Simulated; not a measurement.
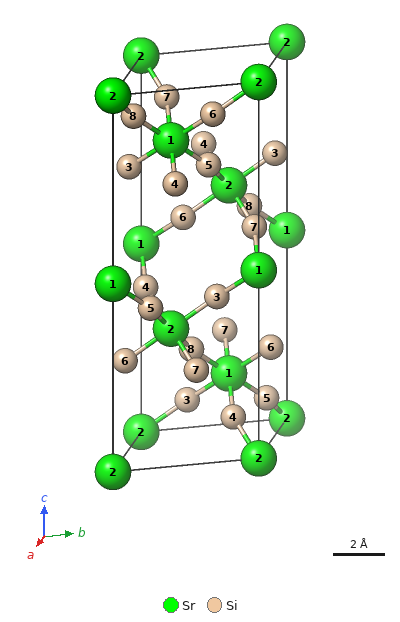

Fig. 1: The structure as given in the input (ball-and-stick view of the cell 3 times as large as that of the calculation, set on its symmetry axes, seen slightly off an axis; atoms are numbered from 1 in the order of the input). Near neighbours in the crystal (not all of them lie inside the picture): Sr has 6 Si at 2.24 Å; Si has 2 Sr at 2.24 Å.

SrSi3: geometry relaxation (part 1 of 2)

The run: geometry relaxation of SrSi3 (R-3c, 8 atoms in the cell). Method and program: DFT PBE, scalar-relativistic, plane waves, PAW, no spin polarisation.

The structure was made by swapping elements on the sites of another compound; it need not be a known phase. It belongs to a series of runs on one base structure; here: AlF3 type (R-3c, No. 167). Figures and captions count atoms from 1; the log counts them from 0 in places.

### Input
```yaml
crystal:
  lattice:
    - [3.0714647809, 1.773311018, 5.1689184163]
    - [-3.0714647809, 1.773311018, 5.1689184163]
    - [0.0, -3.5466220361, 5.1689184163]
  atoms:
    - { symbol: Sr, position: [0.5, 0.5, 0.5] }
    - { symbol: Sr, position: [0.0, 0.0, 0.0] }
    - { symbol: Si, position: [0.1775, 0.3225, 0.75] }
    - { symbol: Si, position: [0.75, 0.1775, 0.3225] }
    - { symbol: Si, position: [0.3225, 0.75, 0.1775] }
    - { symbol: Si, position: [0.8225, 0.6775, 0.25] }
    - { symbol: Si, position: [0.25, 0.8225, 0.6775] }
    - { symbol: Si, position: [0.6775, 0.25, 0.8225] }
basis:
  ecutwfc: 420
kpoints:
  mp_grid: { grid: [3, 3, 3] }
hamiltonian:
  xc: pbe
scf:
  occupations: { method: gaussian, width: 0.1 }
  lower_state_search: "off"
output:
  forces: true
  stress: true
  eigenvalues: true
relax:
  adjacent_minimum: "off"
  f_tol: 0.04
  max_steps: 70
  cell: { stress_tol: 0.4 }
```

Run on 1 thread of Arm Neoverse V1, 24 GiB of memory available, shared host.

Run as:
```bash
dft run input.yaml --threads 1 --pin off --max-ram 2560MiB --backend cpu --events-out ev --progress --plain --runs-dir out
```

### Log
```
Engine: dft, aarch64-unknown-linux-gnu
Pseudopotentials: kind: paw
Pseudopotential: Sr, paw, valence charge 10, recommended cutoff 420 eV (normal), Sr.paw
Pseudopotential: Si, paw, valence charge 4, recommended cutoff 420 eV (normal), Si.paw
Functional definition: PBE
  parameter kappa = 0.804
  parameter beta = 0.06672455060314922
  exchange = pbe_x(kappa = kappa, mu = beta*pi^2/3)
  correlation = pbe_c(beta = beta)
Crystal: 8 atoms, lattice volume = 168.920 Å³
Basis set: ecut = 420 eV, 3299 PW (Γ), exchange–correlation on 90×90×90 points (8 copies of the dense FFT grid, shifted against one another)
Bands: 30, of which v1, the nominal top of the filled ones, is band 22 counted from 1 (21 counted from 0)
Symmetry: 12 space group operations
Space group: R-3c (ITA 167), of the structure as read, at distance tolerance 5.5e-5 Å
k-points: 6 of 27
Non-local potential: Sr, projectors of the file, l = 0: 3, l = 1: 2, l = 2: 2
Non-local potential: Si, projectors of the file, l = 0: 2, l = 1: 2, l = 2: 2
PAW form: soft (Blöchl's): semilocal exchange-correlation on the pseudo side does not see the compensation charge
PAW one-centre angular grid: Sr, 110 points (default); XC on 64 Gauss nodes
PAW one-centre angular grid: Si, 110 points (default); XC on 64 Gauss nodes
Initial density: superposition of atomic densities (neutral atoms: chi_scale 0, normalization atom), corrected by the library's trained network
Initial wavefunctions: pseudopotential atomic-orbital guess
Functional: x = pbe(κ = 0.804, μ = 0.2195149727645171), c = pbe(β = 0.06672455060314922)
SCF iter   1: F=—  HF=-10875.285920 eV  |F-HF|=—  |Δ(HF+E_count)|=         —  Δρ=1.07e-2  dr2=1.99e-1  ethr=1.77e-3  ⟨swp⟩=9.5  Hψ=1205  notcnv=0
preconditioner: auto → LDOS  [metal: Δε(μ)=0.091 eV  Ē_g=9.633 eV  σ=0.100 eV  W_gap=0.41  n_scr=26 (ndim 8)  ℏωp=18.1 eV  f_vac=0.035  D(μ)=3.49/eV (n_scr^D=14)  β→1.0]
SCF iter   2: F=—  HF=-10875.245703 eV  |F-HF|=—  |Δ(HF+E_count)|=   4.02e-2  Δρ=2.92e-3  dr2=1.10e-2  ethr=4.53e-4  ⟨swp⟩=2.0  Hψ=388  notcnv=0  defer=12
SCF iter   3: F=—  HF=-10875.244018 eV  |F-HF|=—  |Δ(HF+E_count)|=   1.68e-3  Δρ=6.99e-4  dr2=5.46e-4  ethr=2.50e-5  ⟨swp⟩=2.7  Hψ=297  notcnv=0  defer=12
SCF iter   4: F=—  HF=-10875.244154 eV  |F-HF|=—  |Δ(HF+E_count)|=   1.36e-4  Δρ=1.24e-4  dr2=2.67e-5  ethr=1.24e-6  ⟨swp⟩=2.5  Hψ=262  notcnv=0  defer=12
SCF iter   5: F=—  HF=-10875.244216 eV  |F-HF|=—  |Δ(HF+E_count)|=   6.29e-5  Δρ=2.02e-5  dr2=6.31e-7  ethr=6.06e-8  ⟨swp⟩=2.0  Hψ=272  notcnv=0  defer=12
SCF iter   6: F=-10875.244216 eV  HF=-10875.244216 eV  |F-HF|=8.93e-9  |Δ(HF+E_count)|=   2.57e-8  Δρ=4.67e-6  dr2=3.20e-8  ethr=2.27e-10  ⟨swp⟩=11.8  Hψ=1102  notcnv=0
SCF 1 converged in 6 iterations: F = -10875.244216 eV  dr2 = 3.20e-8
  greatest PAW one-centre occupation: 0.987 electrons in one spin orbital (limit 2), on the Sr atom at site 0 (counted from 0), in its partial waves of l = 0
relax step   1: F+E_penalty+E_count = -10875.24421647 eV  Δ(F+E_penalty+E_count) = +0.000e0 eV  max|allowed force component| = 1.398e0 eV/Å  Δτ_max = 0.0000 Å  P = +34.235 GPa  Ω = 168.920 Å³  (6 SCF iters, dr2 threshold 1.00e-7 eV, accepted)
Crystal: 8 atoms, lattice volume = 194.589 Å³
Basis set: ecut = 420 eV, 3799 PW (Γ), exchange–correlation on 90×90×90 points (8 copies of the dense FFT grid, shifted against one another)
Initial density: handed on by an earlier stage of this run
Initial wavefunctions: those handed on with the density
iter 1 solved again at ethr=1.69e-3 eV; its pass at ethr=3.10e-3 eV (dr2=7.45e-1 eV) is discarded
SCF iter   1: F=—  HF=-10880.087524 eV  |F-HF|=—  |Δ(HF+E_count)|=         —  Δρ=1.36e-2  dr2=7.52e-1  ethr=1.69e-3  ⟨swp⟩=1.0  Hψ=1145  notcnv=0
preconditioner: auto → LDOS  [metal: Δε(μ)=0.055 eV  Ē_g=9.018 eV  σ=0.100 eV  W_gap=0.30  n_scr=26 (ndim 8)  ℏωp=16.8 eV  f_vac=0.032  D(μ)=6.87/eV (n_scr^D=58)  β→1.0]
SCF iter   2: F=—  HF=-10879.857405 eV  |F-HF|=—  |Δ(HF+E_count)|=   2.30e-1  Δρ=6.29e-3  dr2=7.27e-2  ethr=1.69e-3  ⟨swp⟩=2.8  Hψ=322  notcnv=0
SCF iter   3: F=—  HF=-10879.855941 eV  |F-HF|=—  |Δ(HF+E_count)|=   1.46e-3  Δρ=2.02e-3  dr2=1.33e-2  ethr=1.65e-4  ⟨swp⟩=2.3  Hψ=327  notcnv=0  defer=1
SCF iter   4: F=—  HF=-10879.854618 eV  |F-HF|=—  |Δ(HF+E_count)|=   1.32e-3  Δρ=8.49e-4  dr2=2.09e-3  ethr=3.01e-5  ⟨swp⟩=2.8  Hψ=278  notcnv=0  defer=1
SCF iter   5: F=—  HF=-10879.854231 eV  |F-HF|=—  |Δ(HF+E_count)|=   3.87e-4  Δρ=2.61e-4  dr2=1.76e-4  ethr=4.74e-6  ⟨swp⟩=2.7  Hψ=279  notcnv=0  defer=1
SCF iter   6: F=—  HF=-10879.854298 eV  |F-HF|=—  |Δ(HF+E_count)|=   6.75e-5  Δρ=4.72e-5  dr2=3.46e-6  ethr=4.01e-7  ⟨swp⟩=2.2  Hψ=287  notcnv=0  defer=1
SCF iter   7: F=-10879.854299 eV  HF=-10879.854299 eV  |F-HF|=4.52e-8  |Δ(HF+E_count)|=   8.24e-7  Δρ=7.42e-6  dr2=1.17e-7  ethr=1.82e-9  ⟨swp⟩=8.7  Hψ=999  notcnv=0
SCF 2 converged in 7 iterations: F = -10879.854299 eV  dr2 = 1.17e-7
[... from here on the iterations of each SCF are left out, up to the last one ...]
relax step   2: F+E_penalty+E_count = -10879.85429900 eV  Δ(F+E_penalty+E_count) = -4.610e0 eV  max|allowed force component| = 1.218e0 eV/Å  Δτ_max = 0.0433 Å  P = +21.089 GPa  Ω = 194.589 Å³  energy of the carried Pulay correction = -3.114e-3 eV  (7 SCF iters, dr2 threshold 8.00e-7 eV, accepted)
Crystal: 8 atoms, lattice volume = 221.833 Å³
Basis set: ecut = 420 eV, 4351 PW (Γ), exchange–correlation on 90×90×90 points (8 copies of the dense FFT grid, shifted against one another)
preconditioner: auto → LDOS  [metal: Δε(μ)=0.010 eV  Ē_g=4.682 eV  σ=0.100 eV  W_gap=0.05  n_scr=26 (ndim 8)  ℏωp=13.2 eV  f_vac=0.023  D(μ)=9.03/eV (n_scr^D=64)  β→1.0]
SCF 3 converged in 7 iterations: F = -10883.611985 eV  dr2 = 1.48e-7
relax step   3: F+E_penalty+E_count = -10883.61198495 eV  Δ(F+E_penalty+E_count) = -3.758e0 eV  max|allowed force component| = 1.170e0 eV/Å  Δτ_max = 0.1205 Å  P = +12.290 GPa  Ω = 221.833 Å³  energy of the carried Pulay correction = -5.975e-3 eV  (7 SCF iters, dr2 threshold 8.00e-7 eV, accepted)
Crystal: 8 atoms, lattice volume = 248.156 Å³
Basis set: ecut = 420 eV, 4915 PW (Γ), exchange–correlation on 90×90×90 points (8 copies of the dense FFT grid, shifted against one another)
preconditioner: auto → Kerker (q_TF=auto, 2.045 Å⁻¹)  [metal: Δε(μ)=0.056 eV  Ē_g=4.415 eV  σ=0.100 eV  W_gap=0.29  n_scr=26 (ndim 8)  ℏωp=12.5 eV  f_vac=0.005  D(μ)=12.18/eV (n_scr^D=112)]
SCF 4 converged in 7 iterations: F = -10886.650076 eV  dr2 = 5.16e-7
relax step   4: F+E_penalty+E_count = -10886.65007614 eV  Δ(F+E_penalty+E_count) = -3.038e0 eV  max|allowed force component| = 1.195e0 eV/Å  Δτ_max = 0.1912 Å  P = +5.454 GPa  Ω = 248.156 Å³  energy of the carried Pulay correction = -8.392e-3 eV  (7 SCF iters, dr2 threshold 8.00e-7 eV, accepted)
Crystal: 8 atoms, lattice volume = 262.882 Å³
Basis set: ecut = 420 eV, 5089 PW (Γ), exchange–correlation on 90×90×90 points (8 copies of the dense FFT grid, shifted against one another)
preconditioner: auto → Kerker (q_TF=auto, 2.025 Å⁻¹)  [metal: Δε(μ)=0.047 eV  Ē_g=4.306 eV  σ=0.100 eV  W_gap=0.25  n_scr=26 (ndim 8)  ℏωp=12.1 eV  f_vac=0.000  D(μ)=11.52/eV (n_scr^D=112)]
SCF 5 converged in 7 iterations: F = -10888.756847 eV  dr2 = 1.28e-7
relax step   5: F+E_penalty+E_count = -10888.75684748 eV  Δ(F+E_penalty+E_count) = -2.107e0 eV  max|allowed force component| = 1.191e0 eV/Å  Δτ_max = 0.1952 Å  P = +0.884 GPa  Ω = 262.882 Å³  energy of the carried Pulay correction = -9.619e-3 eV  (7 SCF iters, dr2 threshold 8.00e-7 eV, accepted)
Crystal: 8 atoms, lattice volume = 266.298 Å³
Basis set: ecut = 420 eV, 5191 PW (Γ), exchange–correlation on 90×90×90 points (8 copies of the dense FFT grid, shifted against one another)
preconditioner: auto → Kerker (q_TF=auto, 2.021 Å⁻¹)  [metal: Δε(μ)=0.116 eV  Ē_g=4.364 eV  σ=0.100 eV  W_gap=0.49  n_scr=32 (ndim 8)  ℏωp=12.0 eV  f_vac=0.000  D(μ)=7.78/eV (n_scr^D=58)]
SCF 6 converged in 6 iterations: F = -10890.817244 eV  dr2 = 7.35e-7
relax step   6: F+E_penalty+E_count = -10890.81724405 eV  Δ(F+E_penalty+E_count) = -2.060e0 eV  max|allowed force component| = 1.433e0 eV/Å  Δτ_max = 0.1951 Å  P = -2.508 GPa  Ω = 266.298 Å³  energy of the carried Pulay correction = -9.892e-3 eV  (6 SCF iters, dr2 threshold 8.00e-7 eV, accepted)
Crystal: 8 atoms, lattice volume = 263.943 Å³
Basis set: ecut = 420 eV, 5173 PW (Γ), exchange–correlation on 90×90×90 points (8 copies of the dense FFT grid, shifted against one another)
preconditioner: auto → Kerker (q_TF=auto, 2.024 Å⁻¹)  [metal: Δε(μ)=0.020 eV  Ē_g=4.561 eV  σ=0.100 eV  W_gap=0.11  n_scr=32 (ndim 8)  ℏωp=12.1 eV  f_vac=0.000  D(μ)=10.86/eV (n_scr^D=94)]
SCF 7 converged in 6 iterations: F = -10893.181318 eV  dr2 = 2.31e-7
relax step   7: F+E_penalty+E_count = -10893.18131773 eV  Δ(F+E_penalty+E_count) = -2.364e0 eV  max|allowed force component| = 1.735e0 eV/Å  Δτ_max = 0.1951 Å  P = -5.147 GPa  Ω = 263.943 Å³  energy of the carried Pulay correction = -9.704e-3 eV  (6 SCF iters, dr2 threshold 8.00e-7 eV, accepted)
Crystal: 8 atoms, lattice volume = 259.989 Å³
Basis set: ecut = 420 eV, 5059 PW (Γ), exchange–correlation on 90×90×90 points (8 copies of the dense FFT grid, shifted against one another)
preconditioner: auto → Kerker (q_TF=auto, 2.029 Å⁻¹)  [metal: Δε(μ)=0.116 eV  Ē_g=4.857 eV  σ=0.100 eV  W_gap=0.46  n_scr=32 (ndim 8)  ℏωp=12.2 eV  f_vac=0.000  D(μ)=5.69/eV (n_scr^D=26)]
SCF 8 converged in 6 iterations: F = -10896.131348 eV  dr2 = 1.84e-7
relax step   8: F+E_penalty+E_count = -10896.13134822 eV  Δ(F+E_penalty+E_count) = -2.950e0 eV  max|allowed force component| = 2.066e0 eV/Å  Δτ_max = 0.1971 Å  P = -7.129 GPa  Ω = 259.989 Å³  energy of the carried Pulay correction = -9.384e-3 eV  (6 SCF iters, dr2 threshold 8.00e-7 eV, accepted)
Crystal: 8 atoms, lattice volume = 254.583 Å³
Basis set: ecut = 420 eV, 5011 PW (Γ), exchange–correlation on 90×90×90 points (8 copies of the dense FFT grid, shifted against one another)
preconditioner: auto → Resta (q_TF=auto, 2.036 Å⁻¹)  ε∞=6.3  [insulator: Δε(μ)=0.250 eV  Ē_g=5.365 eV  σ=0.100 eV  W_gap=0.73  n_scr=32 (ndim 8)  ℏωp=12.3 eV  f_vac=0.000  D(μ)=2.79/eV (n_scr^D=14)  ε∞_Penn≈6.3]
SCF 9 converged in 6 iterations: F = -10899.256964 eV  dr2 = 7.86e-8
relax step   9: F+E_penalty+E_count = -10899.25696360 eV  Δ(F+E_penalty+E_count) = -3.126e0 eV  max|allowed force component| = 1.920e0 eV/Å  Δτ_max = 0.1950 Å  P = -7.408 GPa  Ω = 254.583 Å³  energy of the carried Pulay correction = -8.937e-3 eV  (6 SCF iters, dr2 threshold 8.00e-7 eV, accepted)
Crystal: 8 atoms, lattice volume = 242.636 Å³
Basis set: ecut = 420 eV, 4733 PW (Γ), exchange–correlation on 90×90×90 points (8 copies of the dense FFT grid, shifted against one another)
preconditioner: auto → Resta (q_TF=auto, 2.053 Å⁻¹)  ε∞=5.2  [insulator: Δε(μ)=0.737 eV  Ē_g=6.186 eV  σ=0.100 eV  W_gap=1.00  n_scr=32 (ndim 8)  ℏωp=12.6 eV  f_vac=0.000  D(μ)=0.00/eV (n_scr^D=0)  ε∞_Penn≈5.2]
SCF 10 converged in 6 iterations: F = -10900.698109 eV  dr2 = 5.38e-7
relax step  10: F+E_penalty+E_count = -10900.69810876 eV  Δ(F+E_penalty+E_count) = -1.441e0 eV  max|allowed force component| = 1.750e0 eV/Å  Δτ_max = 0.1937 Å  P = -0.701 GPa  Ω = 242.636 Å³  energy of the carried Pulay correction = -7.910e-3 eV  (6 SCF iters, dr2 threshold 8.00e-7 eV, accepted)
Crystal: 8 atoms, lattice volume = 216.234 Å³
Basis set: ecut = 420 eV, 4211 PW (Γ), exchange–correlation on 90×90×90 points (8 copies of the dense FFT grid, shifted against one another)
preconditioner: auto → Resta (q_TF=auto, 2.092 Å⁻¹)  ε∞=6.3  [insulator: Δε(μ)=0.258 eV  Ē_g=5.793 eV  σ=0.100 eV  W_gap=0.93  n_scr=26 (ndim 8)  ℏωp=13.4 eV  f_vac=0.000  D(μ)=1.25/eV (n_scr^D=0)  ε∞_Penn≈6.3]
SCF 11 converged in 6 iterations: F = -10901.376085 eV  dr2 = 1.84e-7
relax step  11: F+E_penalty+E_count = -10901.37608477 eV  Δ(F+E_penalty+E_count) = -6.780e-1 eV  max|allowed force component| = 4.183e-1 eV/Å  Δτ_max = 0.1043 Å  P = -1.647 GPa  Ω = 216.234 Å³  energy of the carried Pulay correction = -5.419e-3 eV  (6 SCF iters, dr2 threshold 8.00e-7 eV, accepted)
Crystal: 8 atoms, lattice volume = 207.799 Å³
Basis set: ecut = 420 eV, 4085 PW (Γ), exchange–correlation on 90×90×90 points (8 copies of the dense FFT grid, shifted against one another)
preconditioner: auto → Resta (q_TF=auto, 2.106 Å⁻¹)  ε∞=6.2  [insulator: Δε(μ)=0.206 eV  Ē_g=6.004 eV  σ=0.100 eV  W_gap=0.85  n_scr=26 (ndim 8)  ℏωp=13.6 eV  f_vac=0.000  D(μ)=1.97/eV (n_scr^D=8)  ε∞_Penn≈6.2]
SCF 12 converged in 5 iterations: F = -10901.449678 eV  dr2 = 4.81e-8
relax step  12: F+E_penalty+E_count = -10901.44967751 eV  Δ(F+E_penalty+E_count) = -7.359e-2 eV  max|allowed force component| = 2.026e-1 eV/Å  Δτ_max = 0.0001 Å  P = -0.292 GPa  Ω = 207.799 Å³  energy of the carried Pulay correction = -4.552e-3 eV  (5 SCF iters, dr2 threshold 8.00e-7 eV, accepted)
Crystal: 8 atoms, lattice volume = 199.384 Å³
Basis set: ecut = 420 eV, 3939 PW (Γ), exchange–correlation on 90×90×90 points (8 copies of the dense FFT grid, shifted against one another)
preconditioner: auto → Kerker (q_TF=auto, 2.121 Å⁻¹)  [metal: Δε(μ)=0.024 eV  Ē_g=6.087 eV  σ=0.100 eV  W_gap=0.13  n_scr=26 (ndim 8)  ℏωp=13.9 eV  f_vac=0.000  D(μ)=5.62/eV (n_scr^D=44)]
SCF 13 converged in 5 iterations: F = -10901.602492 eV  dr2 = 2.69e-7
relax step  13: F+E_penalty+E_count = -10901.60249231 eV  Δ(F+E_penalty+E_count) = -1.528e-1 eV  max|allowed force component| = 1.110e-1 eV/Å  Δτ_max = 0.0128 Å  P = +0.425 GPa  Ω = 199.384 Å³  energy of the carried Pulay correction = -3.647e-3 eV  (5 SCF iters, dr2 threshold 8.00e-7 eV, accepted)
Crystal: 8 atoms, lattice volume = 192.940 Å³
Basis set: ecut = 420 eV, 3771 PW (Γ), exchange–correlation on 90×90×90 points (8 copies of the dense FFT grid, shifted against one another)
preconditioner: auto → Resta (q_TF=auto, 2.133 Å⁻¹)  ε∞=6.3  [insulator: Δε(μ)=0.239 eV  Ē_g=6.116 eV  σ=0.100 eV  W_gap=0.91  n_scr=32 (ndim 8)  ℏωp=14.1 eV  f_vac=0.000  D(μ)=1.84/eV (n_scr^D=6)  ε∞_Penn≈6.3]
SCF 14 converged in 5 iterations: F = -10901.787502 eV  dr2 = 1.11e-7
relax step  14: F+E_penalty+E_count = -10901.78750205 eV  Δ(F+E_penalty+E_count) = -1.850e-1 eV  max|allowed force component| = 9.006e-2 eV/Å  Δτ_max = 0.0045 Å  P = +0.210 GPa  Ω = 192.940 Å³  energy of the carried Pulay correction = -2.927e-3 eV  (5 SCF iters, dr2 threshold 8.00e-7 eV, accepted)
Crystal: 8 atoms, lattice volume = 186.155 Å³
Basis set: ecut = 420 eV, 3609 PW (Γ), exchange–correlation on 90×90×90 points (8 copies of the dense FFT grid, shifted against one another)
preconditioner: auto → Resta (q_TF=auto, 2.145 Å⁻¹)  ε∞=6.5  [insulator: Δε(μ)=0.153 eV  Ē_g=6.168 eV  σ=0.100 eV  W_gap=0.57  n_scr=26 (ndim 8)  ℏωp=14.4 eV  f_vac=0.000  D(μ)=3.59/eV (n_scr^D=20)  ε∞_Penn≈6.5]
SCF 15 converged in 5 iterations: F = -10901.897011 eV  dr2 = 9.51e-8
relax step  15: F+E_penalty+E_count = -10901.89701074 eV  Δ(F+E_penalty+E_count) = -1.095e-1 eV  max|allowed force component| = 2.741e-2 eV/Å  Δτ_max = 0.0020 Å  P = +0.388 GPa  Ω = 186.155 Å³  energy of the carried Pulay correction = -2.140e-3 eV  (5 SCF iters, dr2 threshold 8.00e-7 eV, accepted)
Crystal: 8 atoms, lattice volume = 187.800 Å³
Basis set: ecut = 420 eV, 3639 PW (Γ), exchange–correlation on 90×90×90 points (8 copies of the dense FFT grid, shifted against one another)
preconditioner: auto → Resta (q_TF=auto, 2.142 Å⁻¹)  ε∞=3.9  [insulator: Δε(μ)=0.194 eV  Ē_g=10.050 eV  σ=0.100 eV  W_gap=0.71  n_scr=26 (ndim 8)  ℏωp=17.1 eV  f_vac=0.000  D(μ)=3.48/eV (n_scr^D=20)  ε∞_Penn≈3.9]
SCF 16 converged in 5 iterations: F = -10901.905685 eV  dr2 = 7.14e-9
relax step  16: F+E_penalty+E_count = -10901.90568516 eV  Δ(F+E_penalty+E_count) = -8.674e-3 eV  max|allowed force component| = 3.169e-2 eV/Å  Δτ_max = 0.0072 Å  P = -0.204 GPa  Ω = 187.800 Å³  energy of the carried Pulay correction = -2.333e-3 eV  (5 SCF iters, dr2 threshold 8.00e-7 eV, accepted)
Basis set: ecut = 420 eV, 3639 PW (Γ), exchange–correlation on 80×80×80 points (8 copies of the dense FFT grid, shifted against one another)
Initial wavefunctions: pseudopotential atomic-orbital guess (no wavefunctions were taken with the density)
iter 1 solved again at ethr=6.19e-7 eV; its pass at ethr=3.10e-3 eV (dr2=2.72e-4 eV) is discarded
SCF iter   1: F=—  HF=-10901.937248 eV  |F-HF|=—  |Δ(HF+E_count)|=         —  Δρ=3.66e-4  dr2=3.16e-5  ethr=6.19e-7  ⟨swp⟩=3.0  Hψ=1624  notcnv=0
preconditioner: auto → Resta (q_TF=auto, 2.142 Å⁻¹)  ε∞=6.4  [insulator: Δε(μ)=0.195 eV  Ē_g=6.154 eV  σ=0.100 eV  W_gap=0.71  n_scr=26 (ndim 8)  ℏωp=14.3 eV  f_vac=0.000  D(μ)=3.46/eV (n_scr^D=20)  ε∞_Penn≈6.4]
SCF iter   2: F=—  HF=-10901.937524 eV  |F-HF|=—  |Δ(HF+E_count)|=   2.76e-4  Δρ=1.95e-4  dr2=8.94e-6  ethr=7.17e-8  ⟨swp⟩=2.0  Hψ=250  notcnv=0
SCF iter   3: F=—  HF=-10901.937600 eV  |F-HF|=—  |Δ(HF+E_count)|=   7.57e-5  Δρ=5.03e-6  dr2=2.64e-8  ethr=2.03e-8  ⟨swp⟩=2.0  Hψ=265  notcnv=0
SCF iter   4: F=—  HF=-10901.937607 eV  |F-HF|=—  |Δ(HF+E_count)|=   7.22e-6  Δρ=7.84e-7  dr2=8.11e-10  ethr=1.16e-11  ⟨swp⟩=8.0  Hψ=960  notcnv=0
SCF iter   5: F=-10901.937607 eV  HF=-10901.937607 eV  |F-HF|=1.09e-11  |Δ(HF+E_count)|=  2.04e-10  Δρ=1.33e-7  dr2=3.54e-11  ethr=1.84e-12  ⟨swp⟩=2.0  Hψ=596  notcnv=0
SCF 17 converged in 5 iterations: F = -10901.937607 eV  dr2 = 3.54e-11
relax step  17: F+E_penalty+E_count = -10901.93760706 eV  Δ(F+E_penalty+E_count) = -3.192e-2 eV  max|allowed force component| = 3.292e-2 eV/Å  Δτ_max = 0.0000 Å  P = -0.057 GPa  Ω = 187.800 Å³  stress off target by 2.43e-1 GPa  SCF on the basis re-selected at this cell (its energy is not comparable with the rows above)  (5 SCF iters)
```

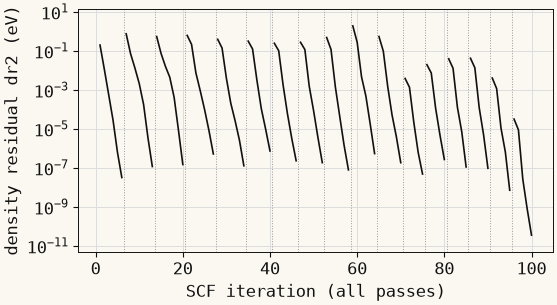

Fig. 2: Convergence of the self-consistent field: density residual dr2 against the SCF iteration. The dotted lines part the SCF passes of the relaxation: geometry steps, rejected trials and re-solves on a re-selected basis. The 17 passes take 5 to 7 iterations each, 100 in all.

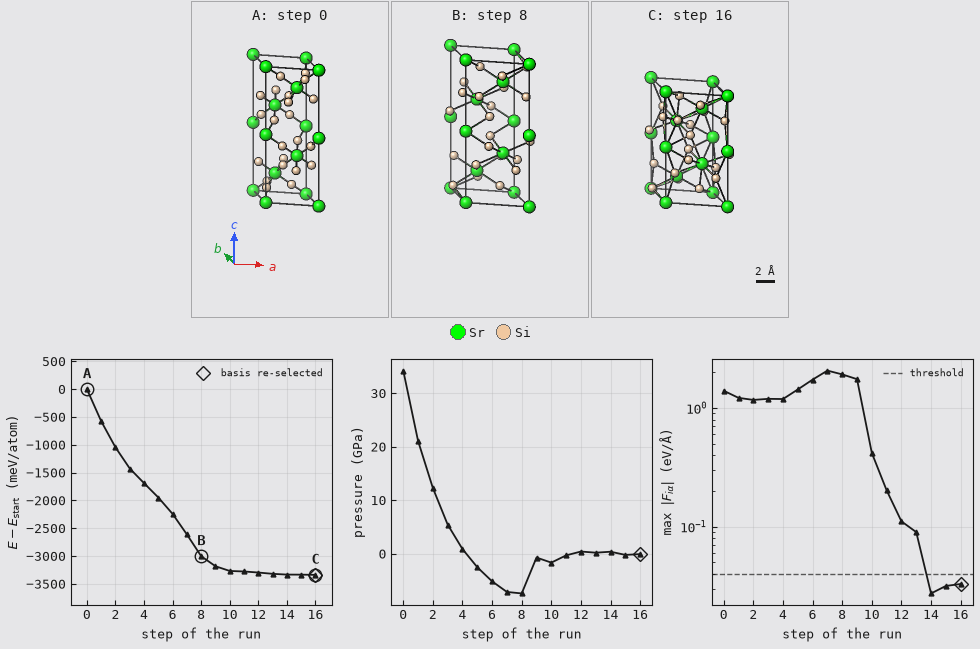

Fig. 3: Frames of the relaxation (ball-and-stick view of the cell 3 times as large as that of the calculation, set on its symmetry axes, seen slightly off an axis) above the curves, on which the letters mark them (the first geometry is step 0 here and step 1 in the log).

Run time: the PBE cell relaxation behind this (8 atoms in its input) took 46 s on one thread of Arm Neoverse V1. The machine was shared, and the program was a development build.
